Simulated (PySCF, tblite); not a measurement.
# C5H9N: Lewis adducts, NMR shifts

Aim: compute the Lewis adducts, NMR shifts of C5H9N (`CC1=NCCC1`).

Programs: tblite 0.8.0 and PySCF 2.14.0, with routines of our own; each step states its level. All values are computed. Atoms count from 0.

### 1 The starting structure

15 atoms, charge 0, multiplicity 1; geometry from: start built from the parent or by distance geometry.

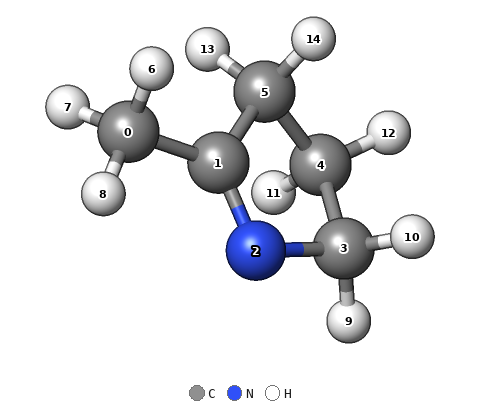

The starting geometry (carbon grey, nitrogen blue, hydrogen white).

### 2 Optimising the geometry with GFN2-xTB

What the job is given:

```
{"job": {"kind": "relax", "xc": "GFN2-xTB", "basis": "xTB"}, "charge": 0, "multiplicity": 1}
C      2.146500    -0.267200    -0.391500
C      0.631800    -0.207000    -0.285200
N     -0.112600    -1.106400    -0.815400
C     -1.508500    -0.650400    -0.521100
C     -1.382900     0.255800     0.708400
C     -0.037000     0.892000     0.478300
H      2.476500     0.638800    -0.922500
H      2.588300    -0.277800     0.616200
H      2.450600    -1.155800    -0.943800
H     -2.145100    -1.531600    -0.261800
H     -1.939300    -0.150400    -1.373400
H     -1.386800    -0.334600     1.623400
H     -2.203100     0.991300     0.776600
H      0.492600     1.119800     1.415700
H     -0.079800     1.799600    -0.147800
```

The run is started by

```
$ OMP_NUM_THREADS=1 python redox_run.py task.json out
```

The driver reads the jobs from task.json and runs them one after another.

The log of the run:

```text
step      E/eV     max force
  0    -495.34308    2.319
  1    -495.47158    0.957
  2    -495.48927    0.676
  3    -495.50149    0.278
  4    -495.50866    0.200
  5    -495.51279    0.159
  6    -495.51573    0.146
  7    -495.51791    0.140
  8    -495.51968    0.121
  9    -495.52124    0.104
 10    -495.52284    0.107
 11    -495.52444    0.097
 12    -495.52594    0.086
 13    -495.52731    0.089
 14    -495.52871    0.116
 15    -495.53032    0.122
 16    -495.53208    0.098
 17    -495.53363    0.113
 18    -495.53487    0.107
 19    -495.53595    0.097
 20    -495.53705    0.093
 21    -495.53827    0.100
 22    -495.53962    0.107
 23    -495.54103    0.098
 24    -495.54240    0.090
 25    -495.54356    0.092
 26    -495.54455    0.081
 27    -495.54550    0.079
 28    -495.54646    0.088
 29    -495.54747    0.097
 30    -495.54867    0.097
 31    -495.55005    0.097
 32    -495.55148    0.085
 33    -495.55280    0.091
 34    -495.55396    0.088
 35    -495.55514    0.105
 36    -495.55645    0.116
 37    -495.55780    0.104
 38    -495.55895    0.083
 39    -495.55896    0.166
 40    -495.56010    0.048
 41    -495.56040    0.035
 42    -495.56079    0.029
 43    -495.56089    0.026
 44    -495.56107    0.027
 45    -495.56113    0.018
 46    -495.56119    0.018
 47    -495.56124    0.018
 48    -495.56129    0.014
 49    -495.56133    0.017
 50    -495.56135    0.017
 51    -495.56137    0.013
 52    -495.56139    0.015
 53    -495.56141    0.013
 54    -495.56143    0.008
```

The steps of the relaxation: (not every step is listed)

| step | energy from step 0 (eV) | largest force (eV/Å) |
| --- | --- | --- |
| 0 | 0.0000 | 2.3191 |
| 1 | -0.1285 | 0.9567 |
| 2 | -0.1462 | 0.6763 |
| 3 | -0.1584 | 0.2782 |
| 4 | -0.1656 | 0.2002 |
| 5 | -0.1697 | 0.1592 |
| 6 | -0.1727 | 0.1457 |
| 7 | -0.1748 | 0.1404 |
| 8 | -0.1766 | 0.1213 |
| 12 | -0.1829 | 0.0856 |
| 16 | -0.1890 | 0.0985 |
| 20 | -0.1940 | 0.0929 |
| 24 | -0.1993 | 0.0898 |
| 28 | -0.2034 | 0.0877 |
| 32 | -0.2084 | 0.0851 |
| 36 | -0.2134 | 0.1158 |
| 40 | -0.2170 | 0.0482 |
| 44 | -0.2180 | 0.0269 |
| 48 | -0.2182 | 0.0145 |
| 49 | -0.2183 | 0.0166 |
| 50 | -0.2183 | 0.0166 |
| 51 | -0.2183 | 0.0134 |
| 52 | -0.2183 | 0.0152 |
| 53 | -0.2183 | 0.0130 |
| 54 | -0.2183 | 0.0083 |

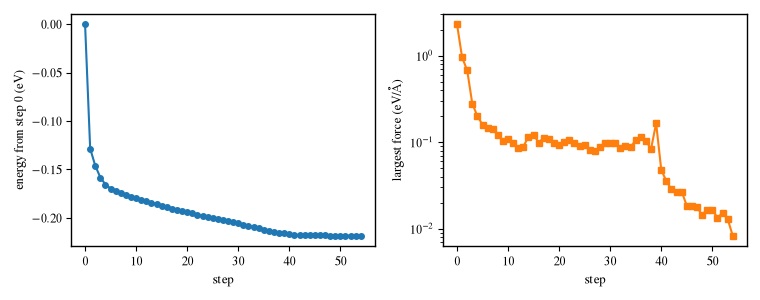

Energy and force, step by step.

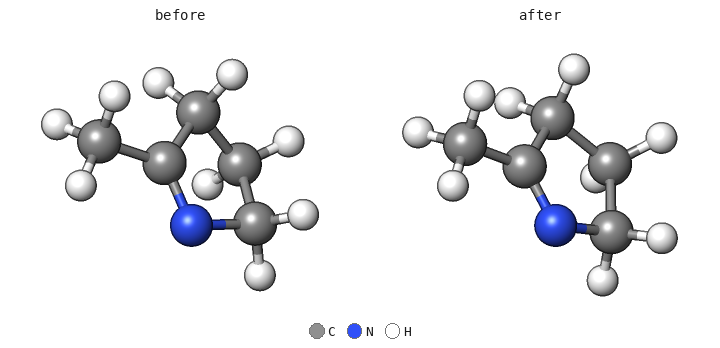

Before and after, at one scale.

Close pairs (by a distance rule), those that changed most:

| bond | before (Å) | after (Å) | change (Å) |
| --- | --- | --- | --- |
| N2–C3 | 1.498 | 1.440 | -0.057 |
| C0–C1 | 1.520 | 1.486 | -0.034 |
| C4–C5 | 1.506 | 1.534 | +0.028 |
| C3–H9 | 1.118 | 1.093 | -0.025 |
| C1–N2 | 1.282 | 1.261 | -0.021 |
| C3–C4 | 1.533 | 1.552 | +0.019 |
| C1–C5 | 1.496 | 1.514 | +0.018 |
| C4–H12 | 1.104 | 1.088 | -0.016 |

The end geometry stands in the next job.

### 3 Infrared spectrum with GFN2-xTB

What the job is given:

```
{"job": {"kind": "ir", "xc": "GFN2-xTB", "basis": "xTB"}, "charge": 0, "multiplicity": 1}
C      2.132593    -0.212083    -0.499115
C      0.664051    -0.205489    -0.274715
N     -0.124174    -1.019964    -0.827467
C     -1.485572    -0.765531    -0.432429
C     -1.461038     0.392139     0.600435
C      0.014289     0.811411     0.639699
H      2.447513     0.741412    -0.921267
H      2.655254    -0.348437     0.446736
H      2.400877    -1.013421    -1.180817
H     -1.905915    -1.686499    -0.021680
H     -2.058502    -0.512984    -1.328812
H     -1.799188     0.042506     1.574783
H     -2.108373     1.209494     0.288634
H      0.444116     0.764513     1.641216
H      0.175242     1.818911     0.250976
```

The log of the run:

```text
mode    cm-1     km/mol
  1      35.7      1.17
  2     114.0      0.57
  3     239.6      6.50
  4     319.7      2.86
  5     449.5      1.19
  6     615.6      1.00
  7     733.3      3.00
  8     779.8      4.45
  9     887.4      3.08
 10     897.1      0.42
 11     958.6      0.94
 12     965.1      6.43
 13     985.7      9.63
 14    1071.0      6.34
 15    1074.3      3.06
 16    1088.0     40.69
 17    1127.4      1.95
 18    1178.3      0.04
 19    1198.6     11.75
 20    1212.6      6.88
 21    1272.7     22.32
 22    1279.4      4.36
 23    1303.2     41.21
 24    1389.2     17.46
 25    1455.6      2.24
 26    1461.7      8.15
 27    1466.2      7.71
 28    1470.1      2.12
 29    1496.9      1.86
 30    1747.7    101.11
 31    2941.7     28.50
 32    2963.3     16.63
 33    2971.5     41.53
 34    2986.3     34.59
 35    3004.2     42.82
 36    3007.4     44.19
 37    3018.0     41.03
 38    3018.7     22.74
 39    3064.6     14.88
ZPE 342.430  H(298)-E 361.626  G(298)-E 263.940 kJ/mol  S 327.64 J/(mol K)
```

Which atoms move in the most intense modes:

| cm⁻¹ | km/mol | atoms |
| --- | --- | --- |
| 1088 | 40.7 | N2 36 %, C3 21 % |
| 1303 | 41.2 | C1 21 %, H11 12 %, C5 12 %, H12 11 % |
| 1748 | 101.1 | C1 57 %, N2 39 % |
| 2972 | 41.5 | H9 63 %, H10 32 % |
| 2986 | 34.6 | H13 64 %, H14 28 % |
| 3004 | 42.8 | H11 58 %, H12 22 % |
| 3007 | 44.2 | H6 45 %, H7 40 % |
| 3018 | 41.0 | H12 63 %, H11 24 % |

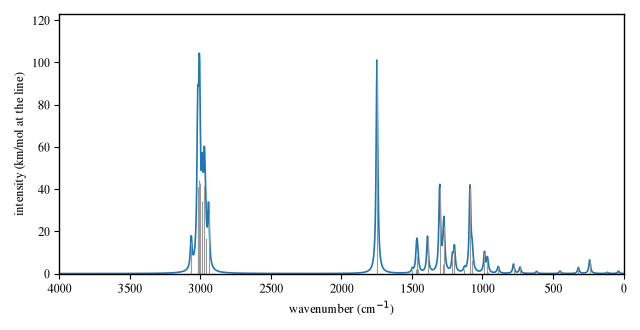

The infrared spectrum from these modes, unscaled. Lines are broadened to a width of 14 cm⁻¹ (Lorentzian).

### 4 Optimising the geometry at PBE0-D3(BJ)/ma-def2-SVP

The job, as its differences from that of step 3:

```diff
@@ -1,2 +1,2 @@
-{"job": {"kind": "ir", "xc": "GFN2-xTB", "basis": "xTB"}, "charge": 0, "multiplicity": 1}
+{"job": {"xc": "PBE0", "basis": "ma-def2-SVP", "d3": "d3bj", "grid": 1, "kind": "geom"}, "charge": 0, "multiplicity": 1}
 C      2.132593    -0.212083    -0.499115
```

The log of the run:

```text
step   0  E = -250.22894722  max force = 0.012834
step   1  E = -250.23030015  max force = 0.001779
step   2  E = -250.23036947  max force = 0.000309
step   3  E = -250.23024296  max force = 0.010593
step   4  E = -250.23063828  max force = 0.002979
step   5  E = -250.23071317  max force = 0.002318
step   6  E = -250.23073685  max force = 0.000326
step   7  E = -250.23077169  max force = 0.000073
step   8  E = -250.23077036  max force = 0.000079
optimisation converged
```

It took 88 s on 1 thread of Intel Xeon Platinum 8259CL at 2.50GHz, shared host; peak memory 0.6 GiB.

The steps of the relaxation: (the energy doesn't fall at every step)

| step | energy from step 0 (eV) | largest force component (eV/Å) |
| --- | --- | --- |
| 0 | 0.0000 | 0.6600 |
| 1 | -0.0368 | 0.0915 |
| 2 | -0.0387 | 0.0159 |
| 3 | -0.0353 | 0.5447 |
| 4 | -0.0460 | 0.1532 |
| 5 | -0.0481 | 0.1192 |
| 6 | -0.0487 | 0.0168 |
| 7 | -0.0496 | 0.0038 |
| 8 | -0.0496 | 0.0041 |

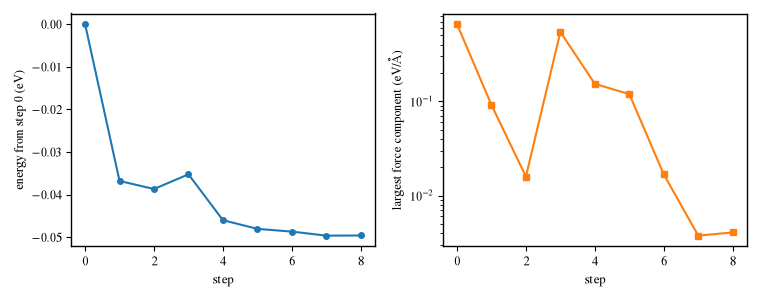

Energy and force, step by step.

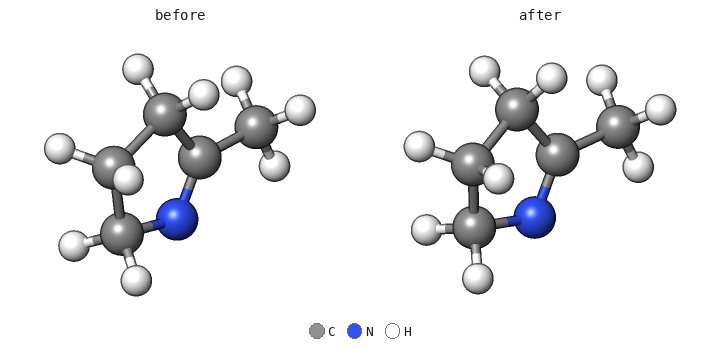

Before and after, at one scale.

Distances of close pairs at the start and the end, largest changes first:

| bond | before (Å) | after (Å) | change (Å) |
| --- | --- | --- | --- |
| N2–C3 | 1.440 | 1.455 | +0.014 |
| C5–H14 | 1.092 | 1.106 | +0.014 |
| C1–N2 | 1.261 | 1.275 | +0.014 |
| C0–H7 | 1.089 | 1.102 | +0.013 |
| C0–H6 | 1.089 | 1.102 | +0.013 |
| C4–H11 | 1.089 | 1.102 | +0.012 |
| C3–H10 | 1.093 | 1.106 | +0.012 |
| C3–C4 | 1.552 | 1.540 | -0.012 |

The final coordinates are the input of the step that follows.

| at the end point | value |
| --- | --- |
| point group (found at 0.08 Å tolerance) | C1 |
| rotational constants (GHz, main isotopes) | 7.179, 3.201, 2.362 |
| dipole moment (D) | 2.26 |

### 5 Harmonic vibrations (C5H9N): PBE0-D3(BJ)/ma-def2-SVP

What the job is given:

```
{"job": {"xc": "PBE0", "basis": "ma-def2-SVP", "d3": "d3bj", "grid": 2, "kind": "hessian"}, "charge": 0, "multiplicity": 1}
C      2.142504    -0.316731    -0.400044
C      0.662723    -0.233425    -0.249005
N     -0.138799    -1.060225    -0.795841
C     -1.508940    -0.680111    -0.489295
C     -1.440119     0.360353     0.643569
C     -0.003716     0.876127     0.536751
H      2.539902     0.615316    -0.834504
H      2.625747    -0.439570     0.583145
H      2.416111    -1.161448    -1.044708
H     -2.100248    -1.571557    -0.226602
H     -1.967341    -0.268594    -1.407489
H     -1.592290    -0.131746     1.617219
H     -2.200076     1.149785     0.554441
H      0.485075     1.061715     1.506463
H      0.071551     1.818765    -0.036499
```

The log of the run:

```text
coarse grid: 12072 points
cycle   1  E = -250.1564501684  dE =  6.252e-01  |g| = 3.739e-01  |ddm| = 4.467e+00
cycle   2  E = -250.1253729122  dE =  3.108e-02  |g| = 5.420e-01  |ddm| = 1.528e+00
cycle   3  E = -250.1930034758  dE = -6.763e-02  |g| = 1.152e-01  |ddm| = 9.024e-01
cycle   4  E = -250.1958640106  dE = -2.861e-03  |g| = 3.356e-02  |ddm| = 1.575e-01
cycle   5  E = -250.1961291777  dE = -2.652e-04  |g| = 5.449e-03  |ddm| = 7.420e-02
cycle   6  E = -250.1961352641  dE = -6.086e-06  |g| = 1.966e-03  |ddm| = 1.879e-02
final grid: 115384 points
cycle   7  E = -250.2307834189  dE = -2.625e-05  |g| = 8.010e-03  |ddm| = 6.820e-02
cycle   8  E = -250.2307772954  dE =  6.124e-06  |g| = 9.437e-03  |ddm| = 2.666e-02
cycle   9  E = -250.2308010643  dE = -2.377e-05  |g| = 5.430e-04  |ddm| = 1.604e-02
cycle  10  E = -250.2308011142  dE = -4.996e-08  |g| = 3.136e-04  |ddm| = 1.136e-03
cycle  11  E = -250.2308011353  dE = -2.107e-08  |g| = 7.403e-05  |ddm| = 4.970e-04
cycle  12  E = -250.2308011365  dE = -1.184e-09  |g| = 2.308e-05  |ddm| = 1.423e-04
cycle  13  E = -250.2308011366  dE = -1.244e-10  |g| = 2.486e-06  |ddm| = 3.970e-05
cycle  14  E = -250.2308011366  dE =  1.137e-13  |g| = 1.129e-06  |ddm| = 5.606e-06
converged SCF energy = -250.2308011366

mode    cm-1
  1     132.6
  2     146.5
  3     260.0
  4     345.1
  5     472.8
  6     610.4
  7     681.2
  8     825.8
  9     877.7
 10     893.2
 11     938.1
 12     962.8
 13     967.6
 14    1036.3
 15    1086.9
 16    1098.0
 17    1168.3
 18    1199.9
 19    1226.9
 20    1244.7
 21    1319.6
 22    1331.0
 23    1341.0
 24    1408.6
 25    1441.0
 26    1444.8
 27    1449.7
 28    1461.4
 29    1480.6
 30    1769.8
 31    3046.6
 32    3047.4
 33    3053.7
 34    3080.7
 35    3111.4
 36    3115.0
 37    3131.9
 38    3147.0
 39    3189.6
ZPE 350.180  H(298)-E 368.538  G(298)-E 273.005 kJ/mol  S 320.42 J/(mol K)
```

Run time: 8.4 min. Hardware: 1 thread of Intel Xeon Platinum 8259CL at 2.50GHz, shared host; peak memory 2.2 GiB.

Zero-point energy 350.18 kJ/mol (xTB gave 342.43).

### 6 Harmonic vibrations (CH₃−): PBE0-D3(BJ)/ma-def2-SVP

What the job is given:

```
{"job": {"xc": "PBE0", "basis": "ma-def2-SVP", "d3": "d3bj", "grid": 2, "kind": "hessian"}, "charge": -1, "multiplicity": 1}
C      0.132473    -0.101303     0.226832
H      0.872309    -0.010293    -0.598983
H     -0.683927    -0.781647    -0.101811
H     -0.300412     0.903247     0.428426
```

The log of the run:

```text
coarse grid: 2952 points
cycle   1  E = -39.6300159386  dE = -1.044e-01  |g| = 5.493e-01  |ddm| = 1.601e+00
cycle   2  E = -39.3359456765  dE =  2.941e-01  |g| = 1.016e+00  |ddm| = 2.922e+00
cycle   3  E = -39.7426731596  dE = -4.067e-01  |g| = 4.022e-02  |ddm| = 2.512e+00
cycle   4  E = -39.7435272893  dE = -8.541e-04  |g| = 8.000e-03  |ddm| = 1.727e-01
cycle   5  E = -39.7435428731  dE = -1.558e-05  |g| = 2.680e-03  |ddm| = 1.109e-02
cycle   6  E = -39.7435450008  dE = -2.128e-06  |g| = 7.346e-04  |ddm| = 3.839e-03
final grid: 27328 points
cycle   7  E = -39.7500081730  dE = -2.566e-06  |g| = 3.184e-03  |ddm| = 9.447e-03
cycle   8  E = -39.7500023860  dE =  5.787e-06  |g| = 5.374e-03  |ddm| = 8.905e-03
cycle   9  E = -39.7500113056  dE = -8.920e-06  |g| = 5.188e-05  |ddm| = 5.908e-03
cycle  10  E = -39.7500113081  dE = -2.477e-09  |g| = 1.952e-05  |ddm| = 2.224e-04
cycle  11  E = -39.7500113084  dE = -2.870e-10  |g| = 3.877e-06  |ddm| = 9.113e-05
cycle  12  E = -39.7500113084  dE = -1.456e-11  |g| = 8.003e-07  |ddm| = 1.861e-05
converged SCF energy = -39.7500113084

mode    cm-1
  1     792.4
  2    1402.7
  3    1403.3
  4    2930.6
  5    3040.5
  6    3042.0
ZPE 75.434  H(298)-E 85.600  G(298)-E 27.813 kJ/mol  S 193.82 J/(mol K)
```

It took 3.9 s on 1 thread of Intel Xeon Platinum 8259CL at 2.50GHz, shared host; peak memory 0.5 GiB.

Zero-point energy 75.43 kJ/mol (xTB gave 69.80).

### 7 Single point (C5H9N): wB97X-D3(BJ)/ma-def2-TZVP

Geometry: PBE0-D3(BJ)/ma-def2-SVP.

What the job is given:

```
{"job": {"kind": "sp", "xc": "wB97X", "basis": "ma-def2-TZVP", "d3": "d3bj", "grid": 2}, "charge": 0, "multiplicity": 1}
C      2.142504    -0.316731    -0.400044
C      0.662723    -0.233425    -0.249005
N     -0.138799    -1.060225    -0.795841
C     -1.508940    -0.680111    -0.489295
C     -1.440119     0.360353     0.643569
C     -0.003716     0.876127     0.536751
H      2.539902     0.615316    -0.834504
H      2.625747    -0.439570     0.583145
H      2.416111    -1.161448    -1.044708
H     -2.100248    -1.571557    -0.226602
H     -1.967341    -0.268594    -1.407489
H     -1.592290    -0.131746     1.617219
H     -2.200076     1.149785     0.554441
H      0.485075     1.061715     1.506463
H      0.071551     1.818765    -0.036499
```

The log of the run:

```text
coarse grid: 12072 points
cycle   1  E = -250.8904859059  dE =  9.913e-01  |g| = 3.894e-01  |ddm| = 2.819e+00
cycle   2  E = -250.8962850848  dE = -5.799e-03  |g| = 4.293e-01  |ddm| = 8.680e-01
cycle   3  E = -250.9317862407  dE = -3.550e-02  |g| = 4.671e-02  |ddm| = 3.644e-01
cycle   4  E = -250.9324292790  dE = -6.430e-04  |g| = 2.005e-02  |ddm| = 9.133e-02
cycle   5  E = -250.9325388964  dE = -1.096e-04  |g| = 5.112e-03  |ddm| = 3.479e-02
cycle   6  E = -250.9325490502  dE = -1.015e-05  |g| = 1.678e-03  |ddm| = 1.261e-02
cycle   7  E = -250.9325503467  dE = -1.296e-06  |g| = 6.219e-04  |ddm| = 5.694e-03
final grid: 115384 points
cycle   8  E = -250.9131289760  dE = -5.227e-05  |g| = 2.966e-03  |ddm| = 7.048e-02
cycle   9  E = -250.9131303518  dE = -1.376e-06  |g| = 1.900e-03  |ddm| = 8.079e-03
cycle  10  E = -250.9131311437  dE = -7.918e-07  |g| = 3.465e-04  |ddm| = 1.705e-03
cycle  11  E = -250.9131311670  dE = -2.331e-08  |g| = 2.120e-04  |ddm| = 7.226e-04
cycle  12  E = -250.9131311763  dE = -9.366e-09  |g| = 4.018e-05  |ddm| = 2.263e-04
converged SCF energy = -250.9131311763
```

Run time: 30 s. Hardware: 1 thread of Intel Xeon Platinum 8259CL at 2.50GHz, shared host; peak memory 1.1 GiB.

Orbitals, density, ELF and potential are computed afterwards from the orbital file.

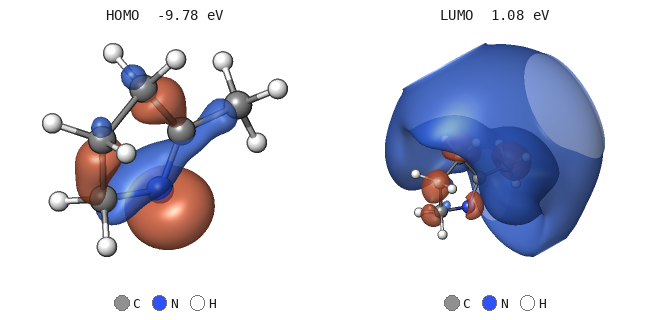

wB97X/ma-def2-TZVP orbitals near the gap, drawn at the value that encloses 70 % of each; the two colours are the two signs. The LUMO is diffuse and is cut off by the edge of the grid.

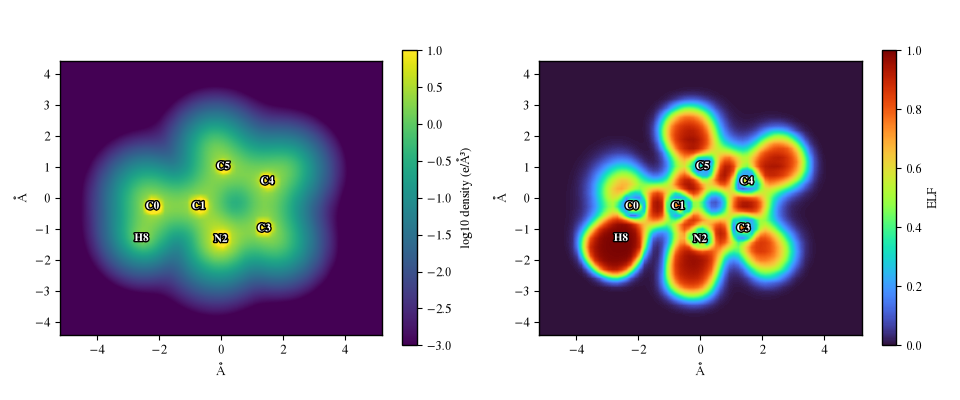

Density (left) and ELF (right) in a plane through or near 7 of the atoms.

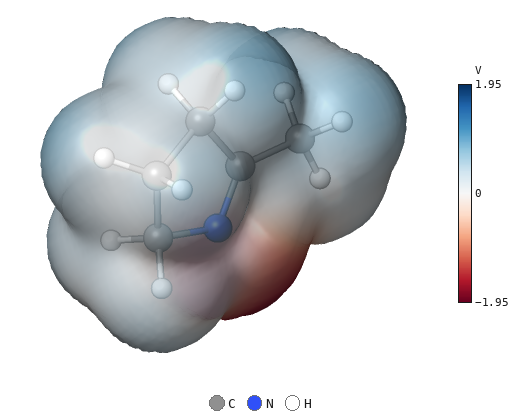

Electrostatic potential on the surface of density 0.002 e/bohr³; red is low, blue high. It runs from -1.95 V near N2 to 0.84 V near H13.

(Part 1 of 4 ends here.)
